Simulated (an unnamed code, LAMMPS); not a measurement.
# Amorphous Si (127 atoms): cost and accuracy of settings, part 3 of 3

One fixed geometry of amorphous Si (127 atoms) is solved on a ladder of settings. A setting counts as converged where the r.m.s. difference of forces stays under 1 % of the r.m.s. force.

unnamed code; Kohn-Sham DFT, PBE, PAW (set soft_2), plane waves.

The cell: 127 Si. The quench rate of 10 K/ps far exceeds what a furnace or splat quench reaches. The starting topology of bonds comes from the classical model. Only the Γ point is sampled in the main run, in a cell whose shortest periodic width is 14 Å.

So far. Step 10 (Support functions medium): Forces differ from the reference by 0.39 meV/Å r.m.s., 0.077 % of their size, well within a tolerance of 1 %; the energy by -0.37 meV/atom. It took 96 s and 11 cycles; the reference's time can't be set against it, since the two runs asked for unlike analyses. Step 11 (Norm-conserving potentials (490 eV)): Forces differ from the reference by 3.0 meV/Å r.m.s., 0.58 % of their size.

**12. Changed: hamiltonian.dispersion = "d4" and hamiltonian.xc = "rpbe"**

This functional strengthens the gradient correction of exchange, which tends to weaken binding against PBE. Changed here: hamiltonian.dispersion = "d4" and hamiltonian.xc = "rpbe".

This step: Kohn-Sham DFT, RPBE+D4, PAW (set soft_2), plane waves (unnamed code).

Input file input.yaml:

```yaml
crystal:
  lattice:
    - [13.7871, 0.0, 0.0]
    - [0.0, 13.7871, 0.0]
    - [0.0, 0.0, 13.7871]
  atoms:
    [... the 127 atom lines of step 3 ...]
kpoints:
  mp_grid: { grid: [1, 1, 1] }
hamiltonian:
  xc: rpbe
  dispersion: d4
scf:
  occupations: { method: fermi_dirac, width: 0.05 }
output:
  forces: true
  stress: true
  populations: intrinsic
  dos:
    method: { smearing: { sigma: 0.15 } }
    de: 0.1
    projected: { site_lists: { Si: [Si] } }
  eigenvalues: true
```

On the command line:

```
$ dft run input.yaml --threads 4 --pin off --max-ram 8192MiB --backend cpu --events-out ev --progress --plain --runs-dir out
```

Numbers of over 12 decimals in the logs are rounded to 6 here.

Log:

```text
[...]
Crystal: 127 atoms, lattice volume = 2620.709 Å³
Basis set: ecut = 420 eV, 51219 PW (Γ), exchange–correlation on 192×192×192 points (8 copies of the dense FFT grid, shifted against one another)
Bands: 381, of which v1, the nominal top of the filled ones, is band 254 counted from 1 (253 counted from 0)
Symmetry: 1 space group operations
[...]
k-points: 1
[...]
SCF iter   1: F=—  HF=-81189.040557 eV  |F-HF|=—  |Δ(HF+E_count)|=         —  Δρ=3.71e-3  dr2=9.71e-1  ethr=1.77e-3  ⟨swp⟩=6.0  Hψ=1760  notcnv=0  defer=58
[...]
SCF iter   9: F=—  HF=-81188.961058 eV  |F-HF|=—  |Δ(HF+E_count)|=   1.07e-6  Δρ=1.30e-6  dr2=2.06e-7  ethr=2.04e-10  ⟨swp⟩=2.0  Hψ=551  notcnv=0  defer=88
SCF iter  10: F=-81188.961058 eV  HF=-81188.961058 eV  |F-HF|=1.00e-8  |Δ(HF+E_count)|=   1.54e-7  Δρ=4.82e-7  dr2=2.31e-8  ethr=1.97e-11  ⟨swp⟩=15.0  Hψ=2238  notcnv=0
[...]
SCF 1 converged in 10 iterations: F = -81188.961058 eV  dr2 = 2.31e-8
[...]
SCF converged after 10 iterations
Free energy (F): -81188.961058 eV
[...]
Internal energy: -81188.779496 eV  (E = F + TS)
E sigma→0 (E₀):  -81188.870277 eV
Entropy (-TS):   -0.181562 eV (-1.430 meV/atom)
Fermi energy:    6.281056 eV
[...]
Σ components = -81188.961058   (vs F -81188.961058, Δ=0.00e0)
--- Forces (eV/Å), atoms counted from 1 ---
  atom   1  Si     0.01198088     0.27407942     0.33709078
  atom   2  Si    -0.00688254    -0.38852089    -0.29231804
  atom   3  Si     1.43363480    -0.14831934     0.04718872
  atom   4  Si     0.29171530    -0.08051584    -0.68881397
[...]
atom 127  Si    -0.14328306    -0.11121785     0.48626631
  max |Σ_I F_I| component: 7.82e-6 eV/Å
--- Stress (GPa, compression-positive) ---
       -4.555303       0.843745       1.605638
        0.843745      -3.089404      -0.886020
        1.605638      -0.886020      -3.009018
  P = ⅓ Tr σ = -3.5512 GPa (-35.512 kbar)
--- Band table (eV) ---
[...]
--- intrinsic populations: 127 sites ---
  site symbol       q [e]
     0     Si      4.0016
     1     Si      3.9604
     2     Si      3.9500
[...]
126     Si      4.0226
  spilling = -0.000000 (of n_electrons = 508.000000)
```

Run time: 50 s. Hardware: 4 threads of Arm Neoverse V1, shared host; peak memory 2.9 GiB; 3.2 min of CPU time.

Forces differ from the reference by 113 meV/Å r.m.s., 22 % of their size; the pressure by -3.0 GPa. The program warns that the dispersion model switches parameters near this geometry, so part of the change in forces and pressure may be an artefact.

**13. The ladder side by side**

Differences are against the plane-wave reference (Kohn-Sham DFT, PBE, PAW (set soft_2), plane waves), whose r.m.s. force component is 0.506 eV/Å. Energies are set beside the reference only for runs with its functional, potentials and electron count. The program adds a Pulay correction for the finite basis to its stress, so pressure follows the cutoff otherwise than in a code without one. Times are for 4 threads of Arm Neoverse V1, shared host. The reference's time includes grids, which some other runs skip.

```csv
run,"Δ force, r.m.s. (meV/Å)",share of r.m.s. force (%),Δ energy (meV/atom),Δ pressure (GPa),cycles,time,host memory (GiB)
reference,-,-,-,-,9,48 s,2.9
dispersion D3(BJ)+ATM ‡,36.2,7.15,-,-1.80,9,46 s,2.9
functional LDA,34.3,6.78,-,-3.19,9,44 s,2.7
support functions low,0.42,0.083,-0.371,0.0157,9,81 s,2.5
cutoff 500 eV,0.062,0.0122,-0.155,-7.0e-4,9,59 s,3.7
cutoff 300 eV,3.25,0.642,17.0,0.0451,10,30 s,1.9
k-mesh 2×2×2,58.1,11.5,2.03,0.123,10,12 min,7.4
support functions medium,0.388,0.0767,-0.371,0.0143,11,96 s,2.5
norm-conserving potentials (490 eV),2.95,0.584,-,-0.0056,12,54 s,3.2
hamiltonian.dispersion = "d4" and hamiltonian.xc = "rpbe" ‡,113,22.4,-,-2.95,10,50 s,2.9
```

‡ The program warns that the dispersion model switches parameters near this geometry, so part of these differences may be an artefact.

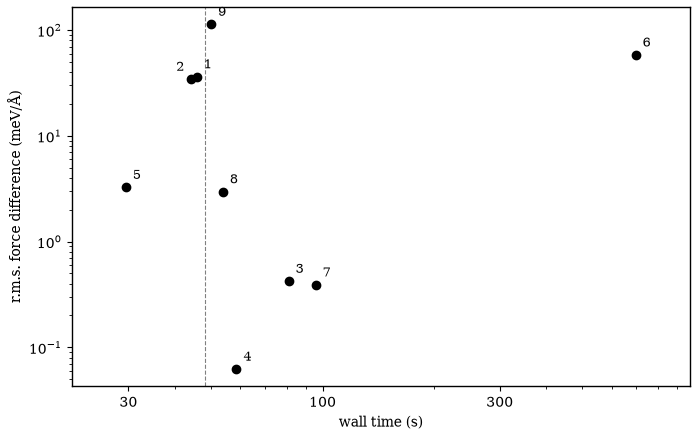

Force difference from the reference against wall time; the dashed line marks the reference's time. Points: 1 dispersion D3(BJ)+ATM; 2 functional LDA; 3 support functions low; 4 cutoff 500 eV; 5 cutoff 300 eV; 6 k-mesh 2×2×2; 7 support functions medium; 8 norm-conserving potentials (490 eV); 9 hamiltonian.dispersion = "d4" and hamiltonian.xc = "rpbe".

**14. What the reference run shows**

The comparisons rest on this run, so its electronic structure is set out here.

Neighbours are counted within 2.88 Å (Si-Si).

Length of the force by element and coordination:

```csv
element,coordination,atoms,mean length of the force (eV/Å),spread,least,most
Si,all,127,0.806,0.345,0.0791,1.90
Si,4,121,0.800,0.338,0.0972,1.90
Si,5,6,0.910,0.460,0.0791,1.49
```

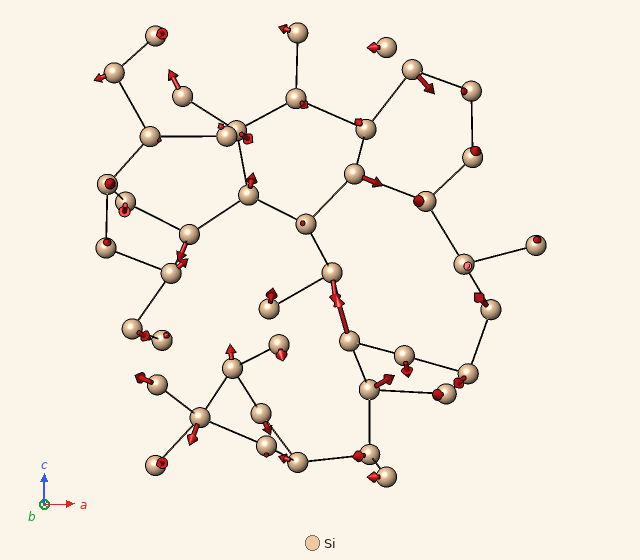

Forces as arrows; the longest in the cell is 1.90 eV/Å. Drawn is a slice 4 Å thick, seen along the normal of the ac plane. Bonds to atoms that aren't drawn are left out.

The mean of these charges, 0.045 e, is only the charge that the projection spills.

Löwdin charges by element and coordination (they lack the spilled electrons, 0.045 e an atom on average):

```csv
element,coordination,atoms,mean charge (e),spread,least,most
Si,all,127,0.0448,0.0217,-0.0363,0.0971
Si,4,121,0.0449,0.0212,-0.0363,0.0971
Si,5,6,0.0415,0.0289,0.007,0.0813
```

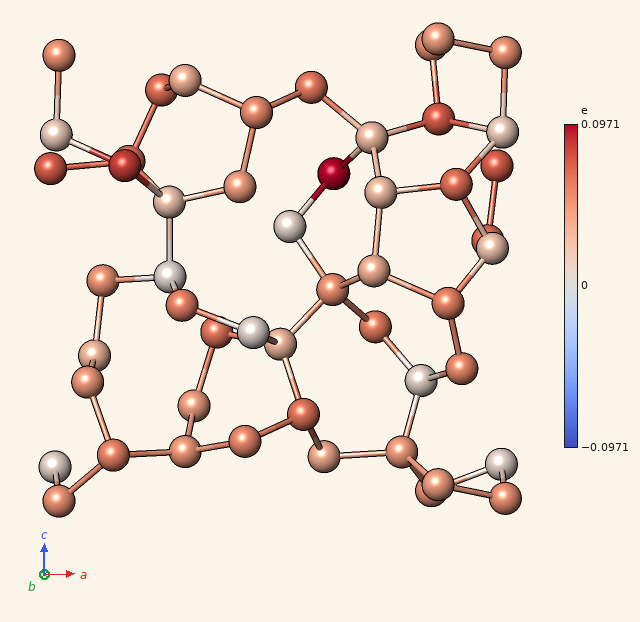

Atoms coloured by Löwdin charge. Drawn is a slice 4 Å thick, seen along the normal of the ac plane.

States in the cell by windows of 1 eV, zero at the Fermi level; the larger projections on atomic orbitals stand beside the total:

```csv
from (eV),to (eV),total,Si p,Si s
-13,-12,2.0,0.0,1.9
-12,-11,20.9,5.2,15.6
-11,-10,31.1,9.4,21.6
-10,-9,41.7,13.6,27.8
-9,-8,35.0,13.6,21.2
-8,-7,29.3,13.6,15.5
-7,-6,35.4,18.5,16.6
-6,-5,36.6,23.1,13.1
-5,-4,44.8,37.1,7.3
-4,-3,66.2,59.8,5.7
-3,-2,75.4,69.4,5.0
-2,-1,63.0,58.3,3.5
-1,0,26.8,23.5,2.4
0,1,33.5,22.0,8.6
1,2,65.5,41.7,15.2
2,3,79.8,51.4,13.7
```

The curve was stored every 0.100 eV, coarse against its broadening of 0.08 eV, so these counts are rough.

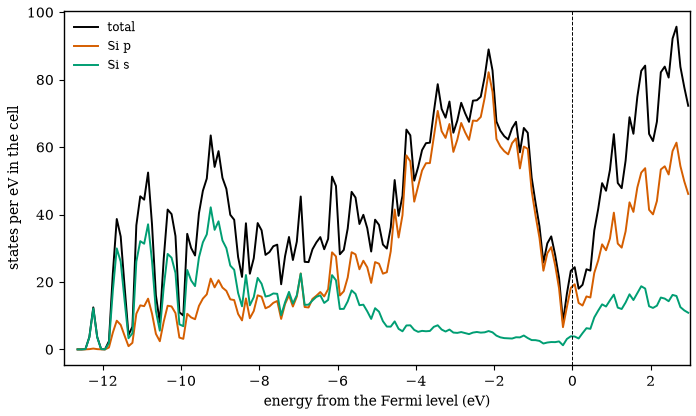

Total and projected density of states, with the broadening of the input.

The levels nearest the highest filled one (over half full), pooled over k-points and spins:

```csv
level less the highest filled one (eV),occupation
-0.478,2
-0.430,2
-0.35,2.00
-0.270,2.00
-0.0633,1.82
0,1.48
0.108,0.494
0.165,0.191
0.301,0.014
0.395,0.002
0.469,0
0.577,0
```

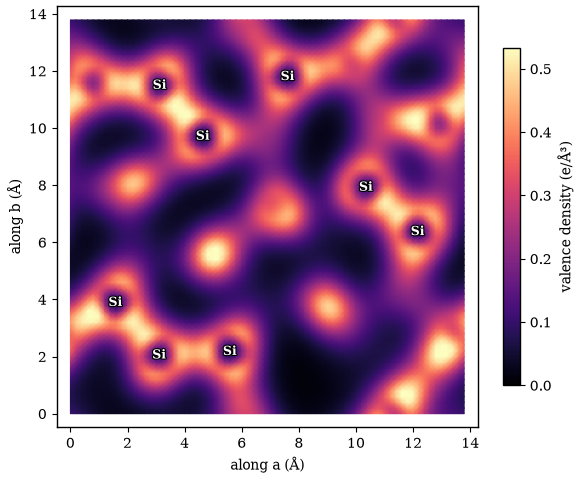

Valence density in the ab plane at fractional z = 0.170, with atoms of Si within 0.2 Å of it. It is the smooth field of the valence electrons, not physical close to the nuclei. The map starts off the cell's origin, so that atoms lie inside it.

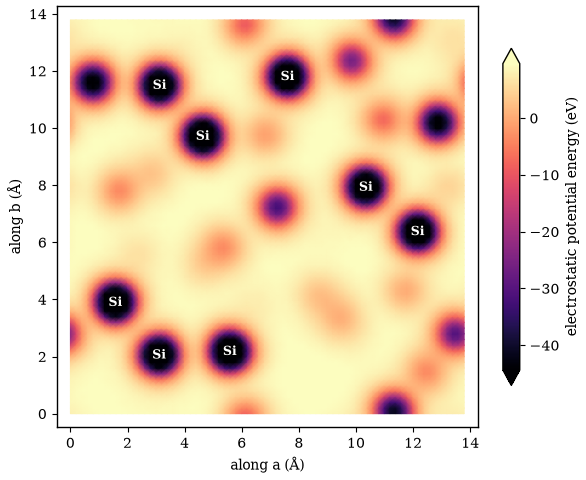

Electrostatic potential energy in the ab plane at fractional z = 0.170, with atoms of Si within 0.2 Å of it. With pseudopotentials it is smooth inside the atoms' cores, unlike the true potential. The map starts off the cell's origin, so that atoms lie inside it.

Löwdin charges run from -0.04 to +0.10 e, about a mean that is the spilled charge alone. Within 0.4 eV of the Fermi level the largest share is Si p (80 % of the projected weight).

**15. Structure statistics**

These statistics describe the geometry on which the runs were made.

Density 2.26 g/cm³, 20.64 Å³ an atom.

Pair distribution function in bins of 0.2 Å:

```csv
r (Å),total
2.20,0.40
2.40,4.92
2.60,0.45
2.80,0.03
3.00,0.06
3.20,0.20
3.40,0.63
3.60,1.35
3.80,1.99
4.00,1.83
4.20,1.16
4.40,1.06
4.60,0.86
4.80,0.85
5.00,0.77
5.20,0.73
5.40,0.83
5.60,0.99
5.80,1.15
6.00,1.14
6.20,0.94
6.40,0.89
6.60,0.95
6.80,0.99
```

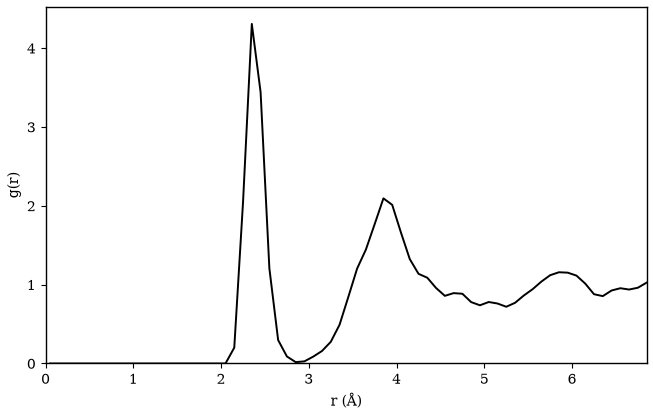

Pair distribution functions, lightly smoothed.

Bonds by pair of elements; cutoffs follow the first minimum of g(r), held within bounds set by covalent radii, and pairs that aren't listed don't count as bonded:

```csv
pair A-B,cutoff (Å),bonds,mean length (Å),spread (Å),shortest (Å),B about A,A about B
Si-Si,2.88,257,2.40,0.083,2.25,4.05,4.05
```

How many atoms have how many bonded neighbours:

```csv
element,mean,4,5
Si,4.05,121,6
```

Rings of the network by King's shortest-path rule, up to 12 atoms, one path for each pair of neighbours; H, halogens, alkali and alkaline-earth atoms are left out, and the last column divides by all other atoms, bonded or not:

```csv
ring size (atoms),rings,per network atom
3,2,0.016
4,3,0.024
5,59,0.465
6,112,0.882
7,56,0.441
8,4,0.031
```

The first peak of g(r) lies near 2.4 Å. Counting bonds as in the table, 95 % of Si atoms have 4 bonded neighbours. Rings of 6 atoms are the most common (47 % of those counted); sizes run from 3 to 8.

Local excerpt of 11 atoms (numbers count through the whole input) about Si37, whose charge lies farthest from its element's mean; x, y, z are measured from there.

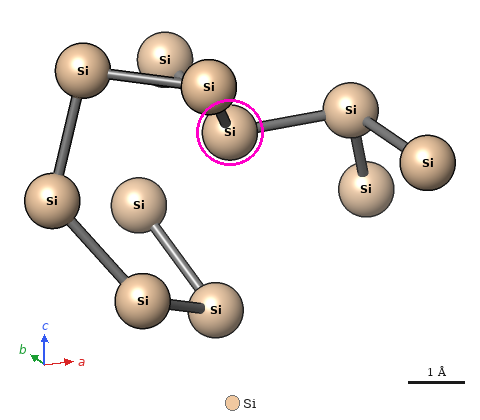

The atoms of the table, within 3.7 Å (arrows a, b, c point along x, y, z); some may hide others; the central atom is ringed.

```csv
atom,x,y,z,distance (Å),bonds,Löwdin charge (e),Fx,Fy,Fz (eV/Å)
Si37,0.00,0.00,0.00,0.00,4,-0.04,-0.23,0.10,0.40
Si86,2.26,-0.17,0.27,2.28,4,0.07,0.73,-0.02,0.47
Si24,-0.39,2.20,0.78,2.37,4,0.09,0.34,-0.75,-0.27
Si118,-1.10,-1.61,1.39,2.40,4,0.04,-0.33,0.48,0.04
Si82,-0.96,1.86,-1.80,2.76,5,0.08,0.27,-1.00,0.89
Si93,-2.91,-0.06,1.41,3.24,4,0.06,-0.12,-0.43,0.32
Si76,-0.13,0.12,-3.35,3.35,4,0.06,-0.69,0.70,0.41
Si58,-2.07,-1.13,-2.66,3.56,4,0.07,-0.20,-0.21,-0.57
Si109,-3.50,-0.21,-0.93,3.63,4,0.04,0.52,-0.22,0.08
Si33,3.10,1.01,-1.60,3.63,4,0.04,-0.23,-0.09,-0.37
Si94,2.86,-2.41,-0.14,3.74,4,0.04,0.58,-0.21,-0.67
```

The column of bonds counts only the pairs Si-Si within 2.88 Å; other neighbours, such as metal atoms beside each other in a compound, aren't counted, and periodic images can show an atom twice.

**16. Results**

* free energy per atom: -635.5608 eV/atom
* pressure: -0.5991 GPa
* r.m.s. force component: 0.506 eV/Å
* wall time of the 10 DFT runs: 20 min

In words: Tightening the reference moves its forces by 0.012 % with a cutoff of 500 eV and 11 % with the k-mesh 2×2×2, so it isn't converged in k-sampling. Of the other numerical variants, support functions medium (0.077 %), support functions low (0.083 %) and cutoff 300 eV (0.64 %) stay within 1 % of the reference. Dispersion D3(BJ)+ATM (7.1 %) and hamiltonian.dispersion = "d4" and hamiltonian.xc = "rpbe" (22 %) is in doubt, since the dispersion model switches parameters near this geometry. Among the changes of functional, dispersion, potentials or spin set against this reference that can be judged, functional LDA moves the forces most, by 34 meV/Å r.m.s. (6.8 %). Left aside here: dispersion D3(BJ)+ATM (36 meV/Å) and hamiltonian.dispersion = "d4" and hamiltonian.xc = "rpbe" (113 meV/Å). At 127 atoms the fastest of the runs at a preset level, support functions low, takes roughly 1.7 times the time of plane waves (whose run also made extra analyses, so the like-for-like ratio is larger), in 9 SCF cycles against 9. Differences between support functions and plane waves include what basis error the plane-wave run still has.

Counting bands leaves a spacing of only 0.11 eV (at Γ alone), which the smearing bridges: 4 levels are partly filled by over 2 %, so a gap, if any, is small at this level. Counting bonds as in the table, 95 % of Si atoms have 4 bonded neighbours.

Caveats: The force components of 0.51 eV/Å r.m.s. reflect the temperature of the frame as well as the gap between the generating potential and DFT. The pressure of a single frame lacks the kinetic term.

Calculation beside experiment:

```csv
quantity,measured,this cell,difference,method of the measurement
number of Si about Si,3.9,4.05,+3.8 %,X-ray diffraction
```

The cell differs from the measured neighbour counts by up to 3.8 %. The network comes from the model that made the cell; DFT did not move the atoms, so distances and counts test that model. Our coordination numbers hang on a cutoff, and experiments count neighbours in their own ways.

[Logs are printed without paths, hosts, clocks, repeated set-up lines and the standing remarks that a program may print on its own settings, such as how far it seeks lower states.]

[Hosts, paths, dates, database ids (printed as entryN), source tags and the programs' standing remarks are cut or masked in the printed files.]
